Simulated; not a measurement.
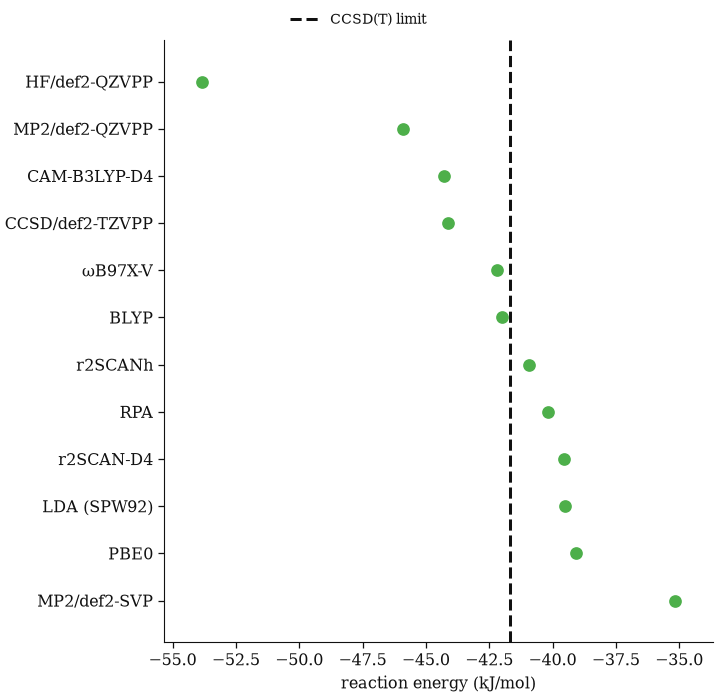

Electronic reaction energy of CH₅FSiZn (F[CH]([SiH3])[ZnH]) + NH₃ (N) → ZnNH₃ ([NH2][ZnH]) + CH₅FSi (FC[SiH3]) (SMILES in brackets) at several levels (functionals in def2-TZVPP unless a basis is named), isolated molecules at PBE0-D4 triple-zeta geometries, minima by their frequencies, no zero-point or thermal terms. The line is frozen-core CCSD(T) at the basis limit (MP2 extrapolated from triple and quadruple zeta, plus CCSD(T) less MP2 in a smaller set). Choice of cores on heavy atoms: Zn/Cu 3s3p. RPA holds a correlation term that converges slowly with the basis, so part of the distance to the limit is basis error. No dispersion term is added to BLYP, r2SCANh and PBE0. The distance of MP2/def2-QZVPP, CCSD/def2-TZVPP and MP2/def2-SVP to the limit includes basis error.

What range do the values span, the line included?

Answer. From −53.8 kJ/mol (HF/def2-QZVPP) to −35.2 kJ/mol (MP2/def2-SVP).

What do zero-point energy and temperature add?

Answer. Zero-point change 2.0 kJ/mol; at 298.15 K and 1 bar the CCSD(T) limit plus thermal terms gives an enthalpy of reaction of −41.9 and a free energy of −46.0 kJ/mol (harmonic PBE0-D4 modes, ideal gas).

Known limits of this run: no scalar relativity up to krypton.
